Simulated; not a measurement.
## Molecular dynamics of C₂F₃N (part 1 of 2)

The run: molecular dynamics of C₂F₃N, SMILES N#CC(F)(F)F. Method and program: RKS B3LYP-D4/cc-pVDZ.

It belongs to a series of runs on one base structure; here: dynamics from the start. Figures and captions count atoms from 1; the log counts them from 0 in places.

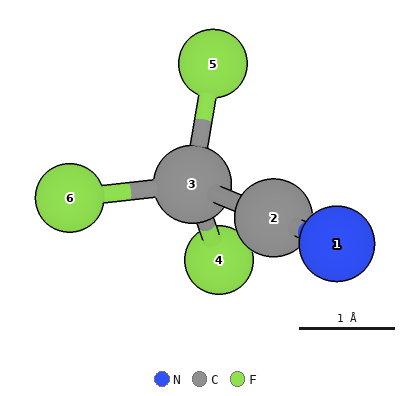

Fig. 1: The structure as given in the input (ball-and-stick view, seen at a tilt; atoms are numbered from 1 in the order of the input). Bond lengths as drawn: C–C 1.48 Å, C–F 1.34 Å and C–N 1.16 Å.

Input
```yaml
crystal:
  periodic: [false, false, false]
  atoms:
    - { symbol: "N", position_ang: [1.029525, -1.716032, 0.899177] }
    - { symbol: C, position_ang: [0.486651, -0.812571, 0.418907] }
    - { symbol: C, position_ang: [-0.206458, 0.345367, -0.196968] }
    - { symbol: F, position_ang: [-1.326719, -0.057774, -0.808408] }
    - { symbol: F, position_ang: [0.588017, 0.932888, -1.099727] }
    - { symbol: F, position_ang: [-0.528816, 1.244122, 0.740919] }
basis:
  gaussian: { orbitals: cc-pVDZ }
hamiltonian:
  xc: b3lyp
  dispersion: d4
md:
  timestep: 2.0
  n_steps: 150
  ensemble: nvt_nose_hoover
  temperature: 1000.0
  initial_velocities: maxwell_boltzmann
  seed: 96148
  nose_hoover: { tau: 300.0, chain_length: 1 }
scf:
  lower_state_search: "off"
```

Run on 1 thread of Arm Neoverse V1, 24 GiB of memory available, shared host.

Run as:
```bash
dft run input.yaml --threads 1 --pin off --max-ram 2048MiB --backend cpu --events-out ev --progress --plain --runs-dir out
```

What the program printed
```
Engine: dft, aarch64-unknown-linux-gnu
Functional definition: B3LYP
  parameter a0 = 0.2
  parameter ax = 0.72
  parameter ac = 0.81
  exchange = (1 - a0 - ax)*slater_x + ax*b88_x + a0*exact_x
  correlation = (1 - ac)*vwn_rpa_c + ac*lyp_c
these checks for a lower state are left out or cut short: stability, starts, cluster_reference, orbital_swaps, neighbouring_geometries, increment
880 factors; integrals over basis functions are off by at most 2.0e-4 eV
mean field evaluation 1: about -11708.8243 eV, gradient 5.3e1 eV
mean field evaluation 2: about -11693.7055 eV, gradient 1.0e2 eV
mean field evaluation 4: about -11713.7392 eV, gradient 5.3e0 eV
mean field evaluation 8: about -11713.8603 eV, gradient 4.4e-1 eV
mean field evaluation 16: about -11713.8607 eV, gradient 2.3e-6 eV
mean field -11713.86066809 eV, -430.4764396125 hartree, gradient 2.1e-6 eV, S^2 0.000000; 0 other end points of the search recorded, 0 dependent functions left out
the calculation of the forces begins
reference -11713.86080423 eV, -430.4764446155 hartree; 23, 23 occupied and 61, 61 virtual orbitals, 880 factors
md step     0: t =     0.00 fs  T =  1000.0 K  F+E_penalty+E_count = -11714.02255763 eV  E_kin = 0.517040 eV  conserved = -11713.50551764 eV  (15 SCF iters)
these checks for a lower state are left out or cut short: stability, starts, cluster_reference, orbital_swaps, neighbouring_geometries, increment
880 factors; integrals over basis functions are off by at most 2.1e-4 eV
mean field -11713.82407663 eV, -430.4750949011 hartree, gradient 2.5e-6 eV, S^2 0.000000; 0 other end points of the search recorded, 0 dependent functions left out
the calculation of the forces begins
reference -11713.82421338 eV, -430.4750999266 hartree; 23, 23 occupied and 61, 61 virtual orbitals, 880 factors
md step     1: t =     2.00 fs  T =   937.1 K  F+E_penalty+E_count = -11713.98607952 eV  E_kin = 0.484527 eV  conserved = -11713.50155254 eV  (22 SCF iters, 3 dispersion substeps)
[... from here on the SCF iterations and repeated set-up lines of each step are left out, up to the last step ...]
md step     2: t =     4.00 fs  T =   817.5 K  F+E_penalty+E_count = -11713.92249926 eV  E_kin = 0.422667 eV  conserved = -11713.49983518 eV  (22 SCF iters, 3 dispersion substeps)
md step     3: t =     6.00 fs  T =   685.9 K  F+E_penalty+E_count = -11713.85648537 eV  E_kin = 0.354623 eV  conserved = -11713.50187437 eV  (22 SCF iters, 3 dispersion substeps)
md step     4: t =     8.00 fs  T =   519.5 K  F+E_penalty+E_count = -11713.76776461 eV  E_kin = 0.268598 eV  conserved = -11713.49919450 eV  (22 SCF iters, 3 dispersion substeps)
md step     5: t =    10.00 fs  T =   377.2 K  F+E_penalty+E_count = -11713.69242105 eV  E_kin = 0.195014 eV  conserved = -11713.49745669 eV  (22 SCF iters, 3 dispersion substeps)
md step     6: t =    12.00 fs  T =   298.3 K  F+E_penalty+E_count = -11713.65446082 eV  E_kin = 0.154241 eV  conserved = -11713.50029511 eV  (22 SCF iters, 3 dispersion substeps)
md step     7: t =    14.00 fs  T =   222.6 K  F+E_penalty+E_count = -11713.61591013 eV  E_kin = 0.115105 eV  conserved = -11713.50090819 eV  (22 SCF iters, 3 dispersion substeps)
md step     8: t =    16.00 fs  T =   140.5 K  F+E_penalty+E_count = -11713.56984378 eV  E_kin = 0.072651 eV  conserved = -11713.49732200 eV  (23 SCF iters, 3 dispersion substeps)
md step     9: t =    18.00 fs  T =   125.3 K  F+E_penalty+E_count = -11713.56287640 eV  E_kin = 0.064797 eV  conserved = -11713.49823322 eV  (23 SCF iters, 3 dispersion substeps)
md step    10: t =    20.00 fs  T =   164.4 K  F+E_penalty+E_count = -11713.58527630 eV  E_kin = 0.085022 eV  conserved = -11713.50044028 eV  (23 SCF iters, 3 dispersion substeps)
md step    11: t =    22.00 fs  T =   212.3 K  F+E_penalty+E_count = -11713.60807638 eV  E_kin = 0.109792 eV  conserved = -11713.49852036 eV  (23 SCF iters, 3 dispersion substeps)
md step    12: t =    24.00 fs  T =   303.9 K  F+E_penalty+E_count = -11713.65508108 eV  E_kin = 0.157119 eV  conserved = -11713.49827550 eV  (22 SCF iters, 3 dispersion substeps)
md step    13: t =    26.00 fs  T =   437.4 K  F+E_penalty+E_count = -11713.72773265 eV  E_kin = 0.226166 eV  conserved = -11713.50200217 eV  (22 SCF iters, 3 dispersion substeps)
md step    14: t =    28.00 fs  T =   529.6 K  F+E_penalty+E_count = -11713.77515746 eV  E_kin = 0.273830 eV  conserved = -11713.50193537 eV  (21 SCF iters, 3 dispersion substeps)
md step    15: t =    30.00 fs  T =   584.4 K  F+E_penalty+E_count = -11713.79923977 eV  E_kin = 0.302150 eV  conserved = -11713.49790876 eV  (21 SCF iters, 3 dispersion substeps)
md step    16: t =    32.00 fs  T =   675.5 K  F+E_penalty+E_count = -11713.84875130 eV  E_kin = 0.349266 eV  conserved = -11713.50055393 eV  (21 SCF iters, 3 dispersion substeps)
md step    17: t =    34.00 fs  T =   760.4 K  F+E_penalty+E_count = -11713.89352739 eV  E_kin = 0.393152 eV  conserved = -11713.50173960 eV  (22 SCF iters, 3 dispersion substeps)
md step    18: t =    36.00 fs  T =   810.4 K  F+E_penalty+E_count = -11713.91699381 eV  E_kin = 0.419013 eV  conserved = -11713.49967710 eV  (22 SCF iters, 3 dispersion substeps)
md step    19: t =    38.00 fs  T =   860.2 K  F+E_penalty+E_count = -11713.94425956 eV  E_kin = 0.444761 eV  conserved = -11713.50155623 eV  (21 SCF iters, 3 dispersion substeps)
md step    20: t =    40.00 fs  T =   865.9 K  F+E_penalty+E_count = -11713.94916436 eV  E_kin = 0.447698 eV  conserved = -11713.50390192 eV  (21 SCF iters, 3 dispersion substeps)
md step    21: t =    42.00 fs  T =   773.6 K  F+E_penalty+E_count = -11713.89845041 eV  E_kin = 0.399959 eV  conserved = -11713.50129207 eV  (21 SCF iters, 3 dispersion substeps)
md step    22: t =    44.00 fs  T =   637.3 K  F+E_penalty+E_count = -11713.82548400 eV  E_kin = 0.329494 eV  conserved = -11713.49911150 eV  (22 SCF iters, 3 dispersion substeps)
md step    23: t =    46.00 fs  T =   510.0 K  F+E_penalty+E_count = -11713.76086601 eV  E_kin = 0.263678 eV  conserved = -11713.50058039 eV  (22 SCF iters, 3 dispersion substeps)
md step    24: t =    48.00 fs  T =   372.8 K  F+E_penalty+E_count = -11713.68892692 eV  E_kin = 0.192744 eV  conserved = -11713.49979263 eV  (23 SCF iters, 3 dispersion substeps)
md step    25: t =    50.00 fs  T =   244.3 K  F+E_penalty+E_count = -11713.62026260 eV  E_kin = 0.126326 eV  conserved = -11713.49770827 eV  (23 SCF iters, 3 dispersion substeps)
md step    26: t =    52.00 fs  T =   171.9 K  F+E_penalty+E_count = -11713.58337790 eV  E_kin = 0.088861 eV  conserved = -11713.49840356 eV  (22 SCF iters, 3 dispersion substeps)
md step    27: t =    54.00 fs  T =   141.0 K  F+E_penalty+E_count = -11713.56897062 eV  E_kin = 0.072895 eV  conserved = -11713.50005601 eV  (22 SCF iters, 3 dispersion substeps)
md step    28: t =    56.00 fs  T =   119.6 K  F+E_penalty+E_count = -11713.55610114 eV  E_kin = 0.061853 eV  conserved = -11713.49831050 eV  (23 SCF iters, 3 dispersion substeps)
md step    29: t =    58.00 fs  T =   146.1 K  F+E_penalty+E_count = -11713.56842863 eV  E_kin = 0.075537 eV  conserved = -11713.49704438 eV  (23 SCF iters, 3 dispersion substeps)
md step    30: t =    60.00 fs  T =   243.5 K  F+E_penalty+E_count = -11713.62137863 eV  E_kin = 0.125916 eV  conserved = -11713.49975452 eV  (23 SCF iters, 3 dispersion substeps)
md step    31: t =    62.00 fs  T =   358.1 K  F+E_penalty+E_count = -11713.68054500 eV  E_kin = 0.185140 eV  conserved = -11713.49992306 eV  (23 SCF iters, 3 dispersion substeps)
md step    32: t =    64.00 fs  T =   481.6 K  F+E_penalty+E_count = -11713.74253922 eV  E_kin = 0.248994 eV  conserved = -11713.49839010 eV  (22 SCF iters, 3 dispersion substeps)
md step    33: t =    66.00 fs  T =   640.0 K  F+E_penalty+E_count = -11713.82608991 eV  E_kin = 0.330896 eV  conserved = -11713.50048943 eV  (22 SCF iters, 3 dispersion substeps)
md step    34: t =    68.00 fs  T =   781.1 K  F+E_penalty+E_count = -11713.90104084 eV  E_kin = 0.403834 eV  conserved = -11713.50308411 eV  (22 SCF iters, 3 dispersion substeps)
md step    35: t =    70.00 fs  T =   846.8 K  F+E_penalty+E_count = -11713.93230216 eV  E_kin = 0.437820 eV  conserved = -11713.50103440 eV  (22 SCF iters, 3 dispersion substeps)
md step    36: t =    72.00 fs  T =   872.7 K  F+E_penalty+E_count = -11713.94454544 eV  E_kin = 0.451235 eV  conserved = -11713.50058196 eV  (22 SCF iters, 3 dispersion substeps)
md step    37: t =    74.00 fs  T =   870.2 K  F+E_penalty+E_count = -11713.94434764 eV  E_kin = 0.449910 eV  conserved = -11713.50244384 eV  (22 SCF iters, 3 dispersion substeps)
md step    38: t =    76.00 fs  T =   811.0 K  F+E_penalty+E_count = -11713.91078803 eV  E_kin = 0.419300 eV  conserved = -11713.50020702 eV  (22 SCF iters, 3 dispersion substeps)
md step    39: t =    78.00 fs  T =   742.2 K  F+E_penalty+E_count = -11713.87323546 eV  E_kin = 0.383748 eV  conserved = -11713.49887224 eV  (22 SCF iters, 3 dispersion substeps)
md step    40: t =    80.00 fs  T =   690.1 K  F+E_penalty+E_count = -11713.84871521 eV  E_kin = 0.356797 eV  conserved = -11713.50192559 eV  (22 SCF iters, 3 dispersion substeps)
md step    41: t =    82.00 fs  T =   588.7 K  F+E_penalty+E_count = -11713.79606631 eV  E_kin = 0.304374 eV  conserved = -11713.50226495 eV  (22 SCF iters, 3 dispersion substeps)
md step    42: t =    84.00 fs  T =   434.4 K  F+E_penalty+E_count = -11713.71192973 eV  E_kin = 0.224619 eV  conserved = -11713.49834503 eV  (22 SCF iters, 3 dispersion substeps)
md step    43: t =    86.00 fs  T =   306.1 K  F+E_penalty+E_count = -11713.64616235 eV  E_kin = 0.158251 eV  conserved = -11713.49928882 eV  (21 SCF iters, 3 dispersion substeps)
md step    44: t =    88.00 fs  T =   198.7 K  F+E_penalty+E_count = -11713.59096188 eV  E_kin = 0.102760 eV  conserved = -11713.49982124 eV  (22 SCF iters, 3 dispersion substeps)
md step    45: t =    90.00 fs  T =   106.8 K  F+E_penalty+E_count = -11713.54042322 eV  E_kin = 0.055221 eV  conserved = -11713.49697384 eV  (22 SCF iters, 3 dispersion substeps)
md step    46: t =    92.00 fs  T =    89.2 K  F+E_penalty+E_count = -11713.53161188 eV  E_kin = 0.046123 eV  conserved = -11713.49736178 eV  (22 SCF iters, 3 dispersion substeps)
md step    47: t =    94.00 fs  T =   138.3 K  F+E_penalty+E_count = -11713.55954180 eV  E_kin = 0.071520 eV  conserved = -11713.50001806 eV  (23 SCF iters, 3 dispersion substeps)
md step    48: t =    96.00 fs  T =   196.0 K  F+E_penalty+E_count = -11713.58828093 eV  E_kin = 0.101338 eV  conserved = -11713.49912662 eV  (23 SCF iters, 3 dispersion substeps)
md step    49: t =    98.00 fs  T =   277.5 K  F+E_penalty+E_count = -11713.62860255 eV  E_kin = 0.143456 eV  conserved = -11713.49760411 eV  (22 SCF iters, 3 dispersion substeps)
md step    50: t =   100.00 fs  T =   410.4 K  F+E_penalty+E_count = -11713.69923800 eV  E_kin = 0.212213 eV  conserved = -11713.49989137 eV  (23 SCF iters, 3 dispersion substeps)
md step    51: t =   102.00 fs  T =   550.0 K  F+E_penalty+E_count = -11713.77129671 eV  E_kin = 0.284375 eV  conserved = -11713.50037247 eV  (22 SCF iters, 3 dispersion substeps)
md step    52: t =   104.00 fs  T =   681.1 K  F+E_penalty+E_count = -11713.83690537 eV  E_kin = 0.352157 eV  conserved = -11713.49896041 eV  (22 SCF iters, 3 dispersion substeps)
md step    53: t =   106.00 fs  T =   827.5 K  F+E_penalty+E_count = -11713.91333244 eV  E_kin = 0.427866 eV  conserved = -11713.50062241 eV  (22 SCF iters, 3 dispersion substeps)
md step    54: t =   108.00 fs  T =   944.6 K  F+E_penalty+E_count = -11713.97583986 eV  E_kin = 0.488385 eV  conserved = -11713.50372734 eV  (22 SCF iters, 3 dispersion substeps)
md step    55: t =   110.00 fs  T =   961.4 K  F+E_penalty+E_count = -11713.98184028 eV  E_kin = 0.497077 eV  conserved = -11713.50223821 eV  (21 SCF iters, 3 dispersion substeps)
md step    56: t =   112.00 fs  T =   906.1 K  F+E_penalty+E_count = -11713.94999523 eV  E_kin = 0.468512 eV  conserved = -11713.50013890 eV  (22 SCF iters, 3 dispersion substeps)
md step    57: t =   114.00 fs  T =   822.9 K  F+E_penalty+E_count = -11713.90766953 eV  E_kin = 0.425489 eV  conserved = -11713.50193325 eV  (22 SCF iters, 3 dispersion substeps)
md step    58: t =   116.00 fs  T =   690.9 K  F+E_penalty+E_count = -11713.83702849 eV  E_kin = 0.357220 eV  conserved = -11713.50052815 eV  (22 SCF iters, 3 dispersion substeps)
md step    59: t =   118.00 fs  T =   545.8 K  F+E_penalty+E_count = -11713.75867028 eV  E_kin = 0.282219 eV  conserved = -11713.49796893 eV  (22 SCF iters, 3 dispersion substeps)
md step    60: t =   120.00 fs  T =   447.0 K  F+E_penalty+E_count = -11713.70832680 eV  E_kin = 0.231131 eV  conserved = -11713.49936482 eV  (22 SCF iters, 3 dispersion substeps)
md step    61: t =   122.00 fs  T =   366.9 K  F+E_penalty+E_count = -11713.66787607 eV  E_kin = 0.189681 eV  conserved = -11713.50090804 eV  (22 SCF iters, 3 dispersion substeps)
md step    62: t =   124.00 fs  T =   272.7 K  F+E_penalty+E_count = -11713.61656096 eV  E_kin = 0.141008 eV  conserved = -11713.49870325 eV  (22 SCF iters, 3 dispersion substeps)
md step    63: t =   126.00 fs  T =   208.3 K  F+E_penalty+E_count = -11713.58227965 eV  E_kin = 0.107708 eV  conserved = -11713.49805841 eV  (21 SCF iters, 3 dispersion substeps)
md step    64: t =   128.00 fs  T =   191.1 K  F+E_penalty+E_count = -11713.57460496 eV  E_kin = 0.098815 eV  conserved = -11713.49956349 eV  (23 SCF iters, 3 dispersion substeps)
md step    65: t =   130.00 fs  T =   195.4 K  F+E_penalty+E_count = -11713.57531519 eV  E_kin = 0.101016 eV  conserved = -11713.49835699 eV  (23 SCF iters, 3 dispersion substeps)
md step    66: t =   132.00 fs  T =   244.5 K  F+E_penalty+E_count = -11713.59932323 eV  E_kin = 0.126413 eV  conserved = -11713.49730109 eV  (23 SCF iters, 3 dispersion substeps)
md step    67: t =   134.00 fs  T =   357.8 K  F+E_penalty+E_count = -11713.65965601 eV  E_kin = 0.185011 eV  conserved = -11713.49950126 eV  (22 SCF iters, 3 dispersion substeps)
md step    68: t =   136.00 fs  T =   481.9 K  F+E_penalty+E_count = -11713.72493105 eV  E_kin = 0.249185 eV  conserved = -11713.50126342 eV  (22 SCF iters, 3 dispersion substeps)
md step    69: t =   138.00 fs  T =   576.7 K  F+E_penalty+E_count = -11713.77117262 eV  E_kin = 0.298174 eV  conserved = -11713.49936104 eV  (22 SCF iters, 3 dispersion substeps)
md step    70: t =   140.00 fs  T =   674.7 K  F+E_penalty+E_count = -11713.82113771 eV  E_kin = 0.348870 eV  conserved = -11713.49964300 eV  (22 SCF iters, 3 dispersion substeps)
md step    71: t =   142.00 fs  T =   767.8 K  F+E_penalty+E_count = -11713.87030273 eV  E_kin = 0.396997 eV  conserved = -11713.50185768 eV  (22 SCF iters, 3 dispersion substeps)
md step    72: t =   144.00 fs  T =   814.1 K  F+E_penalty+E_count = -11713.89123564 eV  E_kin = 0.420916 eV  conserved = -11713.50017181 eV  (22 SCF iters, 3 dispersion substeps)
md step    73: t =   146.00 fs  T =   846.5 K  F+E_penalty+E_count = -11713.90570170 eV  E_kin = 0.437669 eV  conserved = -11713.49925568 eV  (22 SCF iters, 3 dispersion substeps)
md step    74: t =   148.00 fs  T =   879.8 K  F+E_penalty+E_count = -11713.92464346 eV  E_kin = 0.454873 eV  conserved = -11713.50242525 eV  (22 SCF iters, 3 dispersion substeps)
md step    75: t =   150.00 fs  T =   843.8 K  F+E_penalty+E_count = -11713.90523443 eV  E_kin = 0.436285 eV  conserved = -11713.50303925 eV  (21 SCF iters, 3 dispersion substeps)
md step    76: t =   152.00 fs  T =   724.8 K  F+E_penalty+E_count = -11713.83951982 eV  E_kin = 0.374746 eV  conserved = -11713.50017460 eV  (22 SCF iters, 3 dispersion substeps)
md step    77: t =   154.00 fs  T =   582.2 K  F+E_penalty+E_count = -11713.76507193 eV  E_kin = 0.301001 eV  conserved = -11713.50057335 eV  (22 SCF iters, 3 dispersion substeps)
md step    78: t =   156.00 fs  T =   430.4 K  F+E_penalty+E_count = -11713.68435795 eV  E_kin = 0.222542 eV  conserved = -11713.49918032 eV  (22 SCF iters, 3 dispersion substeps)
md step    79: t =   158.00 fs  T =   311.6 K  F+E_penalty+E_count = -11713.61943303 eV  E_kin = 0.161125 eV  conserved = -11713.49631452 eV  (22 SCF iters, 3 dispersion substeps)
md step    80: t =   160.00 fs  T =   287.5 K  F+E_penalty+E_count = -11713.60855023 eV  E_kin = 0.148673 eV  conserved = -11713.49841165 eV  (22 SCF iters, 3 dispersion substeps)
md step    81: t =   162.00 fs  T =   307.2 K  F+E_penalty+E_count = -11713.62177459 eV  E_kin = 0.158837 eV  conserved = -11713.50200556 eV  (22 SCF iters, 3 dispersion substeps)
md step    82: t =   164.00 fs  T =   287.7 K  F+E_penalty+E_count = -11713.60905130 eV  E_kin = 0.148773 eV  conserved = -11713.49988862 eV  (22 SCF iters, 3 dispersion substeps)
md step    83: t =   166.00 fs  T =   267.1 K  F+E_penalty+E_count = -11713.59566456 eV  E_kin = 0.138077 eV  conserved = -11713.49771416 eV  (22 SCF iters, 3 dispersion substeps)
md step    84: t =   168.00 fs  T =   290.7 K  F+E_penalty+E_count = -11713.60945016 eV  E_kin = 0.150310 eV  conserved = -11713.49979371 eV  (23 SCF iters, 3 dispersion substeps)
md step    85: t =   170.00 fs  T =   325.1 K  F+E_penalty+E_count = -11713.62576742 eV  E_kin = 0.168096 eV  conserved = -11713.49891772 eV  (23 SCF iters, 3 dispersion substeps)
md step    86: t =   172.00 fs  T =   384.9 K  F+E_penalty+E_count = -11713.65433367 eV  E_kin = 0.199019 eV  conserved = -11713.49725618 eV  (23 SCF iters, 3 dispersion substeps)
md step    87: t =   174.00 fs  T =   503.6 K  F+E_penalty+E_count = -11713.71669242 eV  E_kin = 0.260398 eV  conserved = -11713.49911671 eV  (22 SCF iters, 3 dispersion substeps)
md step    88: t =   176.00 fs  T =   636.9 K  F+E_penalty+E_count = -11713.78650763 eV  E_kin = 0.329284 eV  conserved = -11713.50119007 eV  (22 SCF iters, 3 dispersion substeps)
md step    89: t =   178.00 fs  T =   733.5 K  F+E_penalty+E_count = -11713.83387865 eV  E_kin = 0.379268 eV  conserved = -11713.49996428 eV  (22 SCF iters, 3 dispersion substeps)
md step    90: t =   180.00 fs  T =   810.4 K  F+E_penalty+E_count = -11713.87199424 eV  E_kin = 0.419021 eV  conserved = -11713.49989803 eV  (21 SCF iters, 3 dispersion substeps)
md step    91: t =   182.00 fs  T =   866.3 K  F+E_penalty+E_count = -11713.90115198 eV  E_kin = 0.447888 eV  conserved = -11713.50190245 eV  (22 SCF iters, 3 dispersion substeps)
md step    92: t =   184.00 fs  T =   865.2 K  F+E_penalty+E_count = -11713.89770792 eV  E_kin = 0.447340 eV  conserved = -11713.50078186 eV  (22 SCF iters, 3 dispersion substeps)
md step    93: t =   186.00 fs  T =   834.8 K  F+E_penalty+E_count = -11713.87833464 eV  E_kin = 0.431649 eV  conserved = -11713.49884780 eV  (22 SCF iters, 3 dispersion substeps)
md step    94: t =   188.00 fs  T =   818.5 K  F+E_penalty+E_count = -11713.86986538 eV  E_kin = 0.423196 eV  conserved = -11713.50053847 eV  (22 SCF iters, 3 dispersion substeps)
md step    95: t =   190.00 fs  T =   773.6 K  F+E_penalty+E_count = -11713.84759792 eV  E_kin = 0.399975 eV  conserved = -11713.50314262 eV  (22 SCF iters, 3 dispersion substeps)
md step    96: t =   192.00 fs  T =   641.3 K  F+E_penalty+E_count = -11713.77556302 eV  E_kin = 0.331580 eV  conserved = -11713.50097743 eV  (21 SCF iters, 3 dispersion substeps)
md step    97: t =   194.00 fs  T =   467.3 K  F+E_penalty+E_count = -11713.68184304 eV  E_kin = 0.241597 eV  conserved = -11713.49840385 eV  (22 SCF iters, 3 dispersion substeps)
md step    98: t =   196.00 fs  T =   313.1 K  F+E_penalty+E_count = -11713.60198021 eV  E_kin = 0.161870 eV  conserved = -11713.49909692 eV  (22 SCF iters, 3 dispersion substeps)
md step    99: t =   198.00 fs  T =   185.2 K  F+E_penalty+E_count = -11713.53328219 eV  E_kin = 0.095775 eV  conserved = -11713.49703059 eV  (23 SCF iters, 3 dispersion substeps)
md step   100: t =   200.00 fs  T =   133.6 K  F+E_penalty+E_count = -11713.50454142 eV  E_kin = 0.069094 eV  conserved = -11713.49532128 eV  (23 SCF iters, 3 dispersion substeps)
md step   101: t =   202.00 fs  T =   193.2 K  F+E_penalty+E_count = -11713.53796431 eV  E_kin = 0.099894 eV  conserved = -11713.49830919 eV  (23 SCF iters, 3 dispersion substeps)
md step   102: t =   204.00 fs  T =   295.0 K  F+E_penalty+E_count = -11713.59221802 eV  E_kin = 0.152522 eV  conserved = -11713.50048852 eV  (22 SCF iters, 3 dispersion substeps)
md step   103: t =   206.00 fs  T =   385.1 K  F+E_penalty+E_count = -11713.63633328 eV  E_kin = 0.199115 eV  conserved = -11713.49879430 eV  (22 SCF iters, 3 dispersion substeps)
md step   104: t =   208.00 fs  T =   485.8 K  F+E_penalty+E_count = -11713.68840237 eV  E_kin = 0.251179 eV  conserved = -11713.49981424 eV  (21 SCF iters, 3 dispersion substeps)
```

Run time: the B3LYP-D4/cc-pVDZ dynamics run behind this (6 atoms in its input) took 5.3 min of wall time on one thread of Arm Neoverse V1. The machine was shared, so the time is rough. The program was a development build.
